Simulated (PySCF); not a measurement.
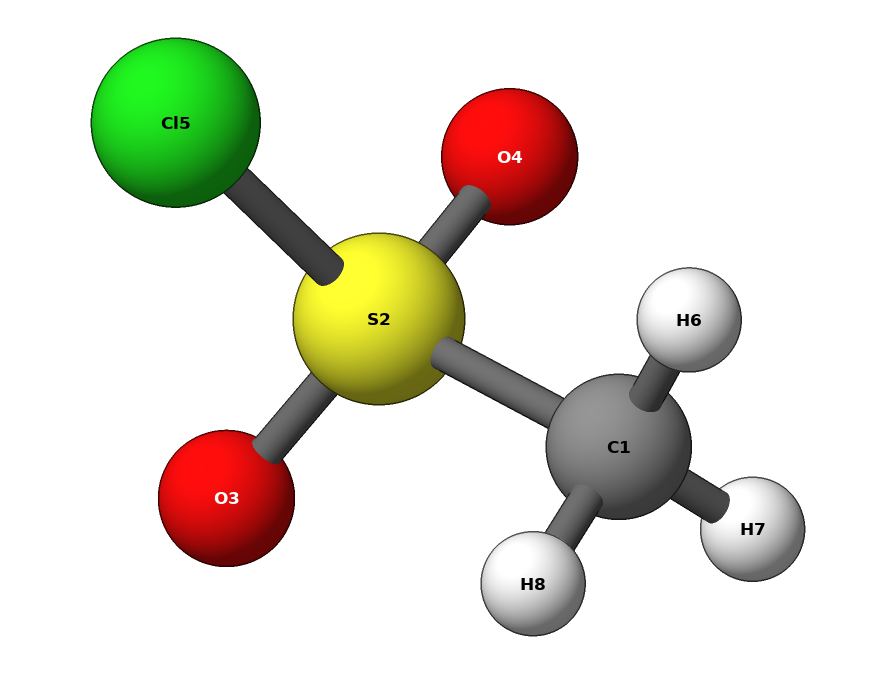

The questions are on isotropic NMR shieldings of the O atoms. Geometry: a distorted geometry made from a computed GFN2-xTB structure, not a minimum. Method: GIAO PBE0/pcSseg-1 NMR shielding, non-relativistic, gas phase (PySCF 2.14.0).

Give the isotropic NMR shieldings of the O atoms atom by atom.

```json
{"atom": "O3", "σ (ppm)": "−25.4"}
{"atom": "O4", "σ (ppm)": "−36.1"}
```

Timing: the PBE0/pcSseg-1 NMR shielding run behind this (8 atoms in its input) took 26 s (wall time) on one thread (processor not recorded).
